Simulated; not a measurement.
# Geometry relaxation of HF

The run: geometry relaxation of HF, SMILES F. Method and program: wB97M-V/ANO-RCC-VQZP, RKS, sfX2C.

The geometry comes from this level: PBE0-D4/def2-TZVP. Figures and captions count atoms from 1; the log counts them from 0 in places.

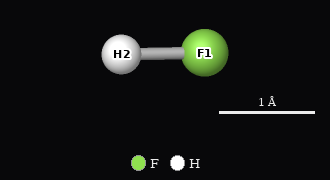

The structure as given in the input (ball-and-stick view, seen at a tilt; atoms are numbered from 1 in the order of the input). Bond lengths as drawn: F–H 0.92 Å.

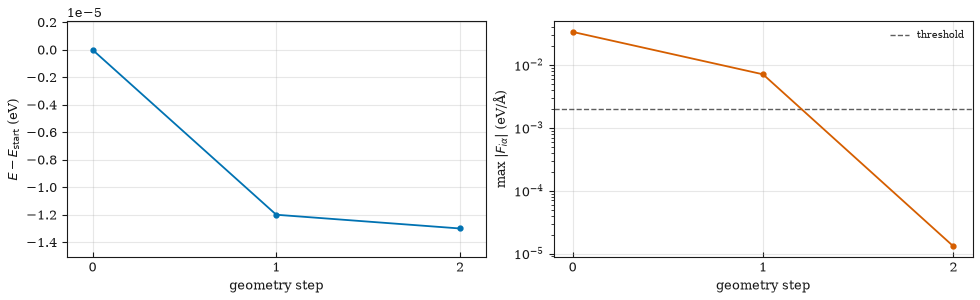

Progress of the relaxation, step by step (the first geometry is step 0 here and step 1 in the log). The atoms keep their places after the best rigid fit (all moves are under 0.005 Å). The energy falls by next to nothing (0.0 eV) in 2 geometry steps. The largest force component goes from 0.034 to under 0.0001 eV/Å.

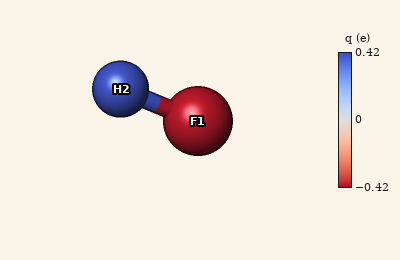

Mulliken charges, as the colour of each atom (ball-and-stick view, seen at an oblique angle; atoms are numbered from 1 in the order of the input). By element: F −0.40 and H +0.40 e.

The input that produced these results follows, with the program's output.

### Input file
```yaml
crystal:
  periodic: [false, false, false]
  atoms:
    - {symbol: F, position_ang: [-0.390000, 0.144600, -0.196400]}
    - {symbol: H, position_ang: [0.390000, -0.144600, 0.196400]}
basis:
  gaussian:
    orbitals: ANO-RCC-VQZP.json
hamiltonian:
  xc: {name: wB97M-V}
relax:
  f_tol: 0.002
```

Run as:
```bash
dft run run.yaml --threads 1 --pin off --max-ram 3480MiB --events-out events.jsonl --progress --plain --runs-dir runs
```

### The program's output
```
The last accepted step is kept in runs//last_step.txt (removed where the run ends without a failure and the disk answers)
Functional definition: wB97M-V
  name "wB97M-V"
  parameter omega = 0.3/bohr
  parameter cx = 0.15
  parameter cx01 = 1.007
  parameter cx10 = 0.259
  parameter css00 = 0.443
  parameter css04 = -1.437
  parameter css10 = -4.535
  parameter css20 = -3.390
  parameter css43 = 4.278
  parameter cos00 = 1.000
  parameter cos10 = 1.358
  parameter cos20 = 2.924
  parameter cos21 = -8.812
  parameter cos60 = -1.390
  parameter cos61 = 9.142
  parameter b = 6.0
  parameter c = 0.01
  gx(w, u) = 1 - cx + cx01*u + cx10*w
  gss(w, u) = css00 + css04*u^4 + css10*w + css20*w^2 + css43*w^4*u^3
  gos(w, u) = cos00 + cos10*w + (cos20 + cos21*u)*w^2 + (cos60 + cos61*u)*w^6
  exchange = spin_sum(e_x_unif_sr(omega)*gx(b97_w, b97_u_x)) + cx*exact_x_sr(omega) + exact_x_lr(omega)
  correlation = spin_sum(e_c_pw_mod_same_spin*gss(b97_w, b97_u_same))
      + integral(e_c_pw_mod_opposite_spin*gos(b97_w_opposite, b97_u_opposite)) + vv10(b, c)
345 factors; their error is unknown
101 factors; integrals over basis functions are off by at most 7.0e-5 eV
mean field evaluation 1: about -2734.9162 eV, gradient 3.0e1 eV
mean field evaluation 2: about -2734.7964 eV, gradient 3.5e1 eV
mean field evaluation 4: about -2736.2149 eV, gradient 2.5e-1 eV
mean field evaluation 8: about -2736.2173 eV, gradient 1.2e-3 eV
mean field -2736.21729281 eV, -100.5541308362 hartree, gradient 2.0e-5 eV, S^2 0.000000; 0 other end points of the search recorded, 0 dependent functions left out
the calculation of the forces begins
reference -2736.21734024 eV, -100.5541325792 hartree; 5, 5 occupied and 80, 80 virtual orbitals, 345 factors
relax step   1: F+E_penalty+E_count = -2736.21729281 eV  Δ(F+E_penalty+E_count) = +0.000e0 eV  max|allowed force component| = 3.354e-2 eV/Å  Δτ_max = 0.0000 Å  (23 SCF iters, accepted)
these checks for a lower state are left out or cut short: starts, cluster_reference, orbital_swaps, neighbouring_geometries, increment
345 factors; their error is unknown
101 factors; integrals over basis functions are off by at most 7.0e-5 eV
mean field evaluation 16: about -2736.2173 eV, gradient 1.6e-5 eV
mean field -2736.21730533 eV, -100.5541312963 hartree, gradient 5.5e-6 eV, S^2 0.000000; 0 other end points of the search recorded, 0 dependent functions left out
the calculation of the forces begins
reference -2736.21735276 eV, -100.5541330392 hartree; 5, 5 occupied and 80, 80 virtual orbitals, 345 factors
relax step   2: F+E_penalty+E_count = -2736.21730533 eV  Δ(F+E_penalty+E_count) = -1.252e-5 eV  max|allowed force component| = 7.087e-3 eV/Å  Δτ_max = 0.0003 Å  (20 SCF iters, accepted)
these checks for a lower state are left out or cut short: starts, cluster_reference, orbital_swaps, neighbouring_geometries, increment
345 factors; their error is unknown
101 factors; integrals over basis functions are off by at most 7.0e-5 eV
mean field -2736.21730592 eV, -100.5541313179 hartree, gradient 5.5e-6 eV, S^2 0.000000; 0 other end points of the search recorded, 0 dependent functions left out
the calculation of the forces begins
reference -2736.21735335 eV, -100.5541330608 hartree; 5, 5 occupied and 80, 80 virtual orbitals, 345 factors
relax step   3: F+E_penalty+E_count = -2736.21730592 eV  Δ(F+E_penalty+E_count) = -5.870e-7 eV  max|allowed force component| = 1.263e-5 eV/Å  Δτ_max = 0.0001 Å  (19 SCF iters, accepted)
345 factors; their error is unknown
101 factors; integrals over basis functions are off by at most 7.0e-5 eV
mean field evaluation 32: about -2736.2150 eV, gradient 2.5e-2 eV
mean field -2736.21730592 eV, -100.5541313179 hartree, gradient 2.6e-5 eV, S^2 0.000000; 1 other end points of the search recorded, 0 dependent functions left out
the calculation of the forces begins
reference -2736.21735335 eV, -100.5541330608 hartree; 5, 5 occupied and 80, 80 virtual orbitals, 345 factors
Total energy: -2736.21735335 eV, -100.5541330608 hartree
Relativity: scalar
Atom 0 at    -0.390281     0.144704    -0.196542 Å, force    -0.000013     0.000005    -0.000006 eV/Å
Atom 1 at     0.390281    -0.144704     0.196542 Å, force     0.000013    -0.000005     0.000006 eV/Å
Dipole moment:     0.317479    -0.117712     0.159879 e Å
```

### Trajectory as extended XYZ (Å, eV, eV/Å), 3 frames, from step=1 to step=3
```
2
Properties=species:S:1:pos:R:3:forces:R:3 step=1 energy=-2736.21729
F    -0.3900    0.1446   -0.1964   -0.0335   0.0124  -0.0169
H     0.3900   -0.1446    0.1964    0.0335  -0.0124   0.0169
2
Properties=species:S:1:pos:R:3:forces:R:3 step=2 energy=-2736.21731
F    -0.3902    0.1447   -0.1965   -0.0071   0.0026  -0.0036
H     0.3902   -0.1447    0.1965    0.0071  -0.0026   0.0036
2
Properties=species:S:1:pos:R:3:forces:R:3 step=3 energy=-2736.21731
F    -0.3903    0.1447   -0.1965    0.0000   0.0000   0.0000
H     0.3903   -0.1447    0.1965    0.0000   0.0000   0.0000
```

### Key numbers

| quantity | value |
| --- | --- |
| outcome | converged |
| total energy | −100.554133 hartree |
| basis functions | 85 |
| largest force | 0.000 eV/Å |
| SCF solution under orbital rotations | stable |
| dipole moment | 1.80 D |
| hardware | 1 thread of AMD EPYC (Zen 3), 16 GiB of memory available, shared host |
| wall time | 8.1 s |
| peak memory | 0.15 GiB |
